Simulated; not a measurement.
This input was run:

```
crystal:
  lattice:
    - [-0.014924, 5.492561, 5.442834]
    - [5.436209, 0.010745, 5.417165]
    - [5.446358, 5.47704, 0.000596]
  atoms:
    - { symbol: Na, position: [0.491432, 0.503295, 0.505683] }
    - { symbol: Br, position: [0.747898, 0.244243, 0.249422] }
    - { symbol: Br, position: [0.246944, 0.75348, 0.240246] }
    - { symbol: Br, position: [0.249244, 0.74919, 0.755197] }
    - { symbol: Br, position: [0.75513, 0.247712, 0.752647] }
    - { symbol: Br, position: [0.234925, 0.246411, 0.760409] }
    - { symbol: "Y", position: [0.752867, 0.768274, 0.242802] }
    - { symbol: Br, position: [0.993285, 0.99718, 0.006117] }
    - { symbol: Cs, position: [0.258332, 0.247154, 0.250195] }
    - { symbol: Cs, position: [0.754856, 0.748639, 0.745602] }
kpoints:
  mp_grid: { grid: [3, 3, 3], shift: [0.0, 0.0, 0.5] }
magnetization:
  spin_polarized: true
scf:
  occupations: { method: gaussian, width: 0.0718 }
  lower_state_search: "off"
  max_iter: 200
hamiltonian:
  pseudopotentials: { kind: paw }
  xc: pbe
total_charge: -1
basis:
  ecutwfc: 420
  fft_grid_basis: typed
output:
  forces: true
  stress: true
  eigenvalues: true
  bader: true
  populations: true
  elf: true
  write_potential: true
  volumetric_format: npy
  dos:
    e_range: [-12, 8]
    de: 0.05
    projected: { site_lists: { Br: [Br], Cs: [Cs], Na: [Na], "Y": ["Y"] } }
checkpoint:
  read: saved_state
```

What does the calculation give for the electronic structure?

It is a metal. The density of states at the Fermi level isn't well fixed here: it changes fast, and within 0.3 eV it runs from 2.5 to 6.9 per eV and cell. By projected weight, the states within 0.3 eV of the Fermi level are Br (55 %) and Y (45 %). The two spin channels differ: the cell has a net moment of 0.9 μB, with spin up in the majority.

The atoms aren't at rest in this cell (largest force 4.2 eV/Å), so the relaxed material can differ. The cell carries a charge of -1 e on a uniform background.

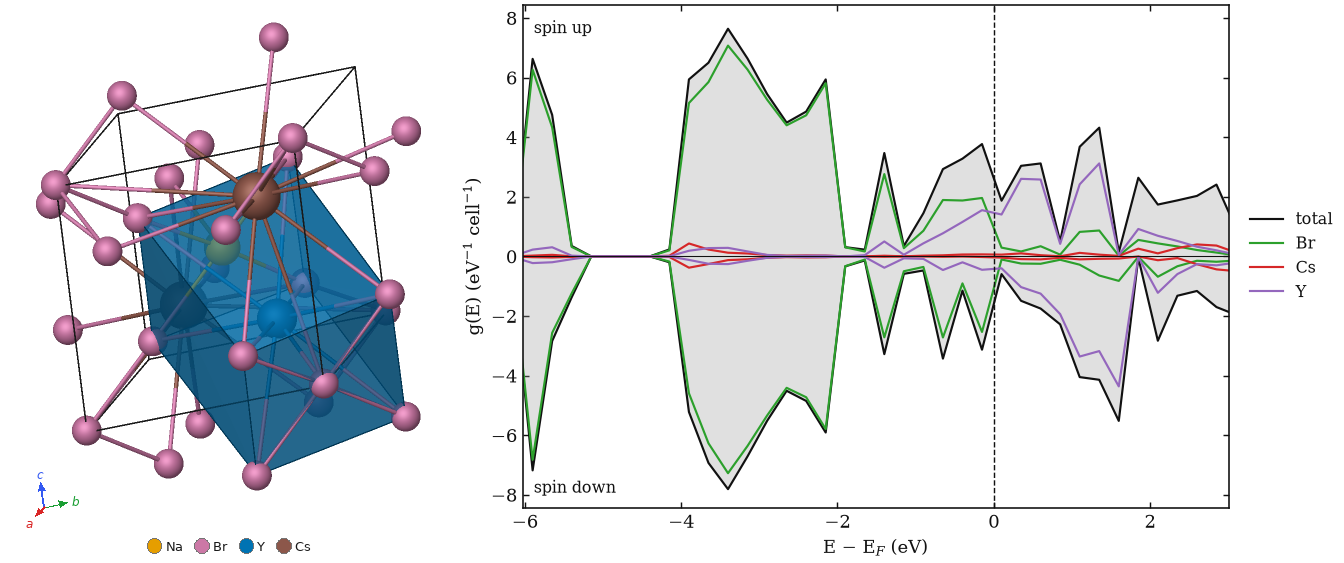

Density of states, beside the structure. Energies are counted from the Fermi level. The partial curves are projected on Löwdin-orthogonalised atomic shells. Spin-down states are drawn negative.

The run behind this (10 atoms in its input) took 51 s on 2 threads (processor not recorded). The program was a development build.
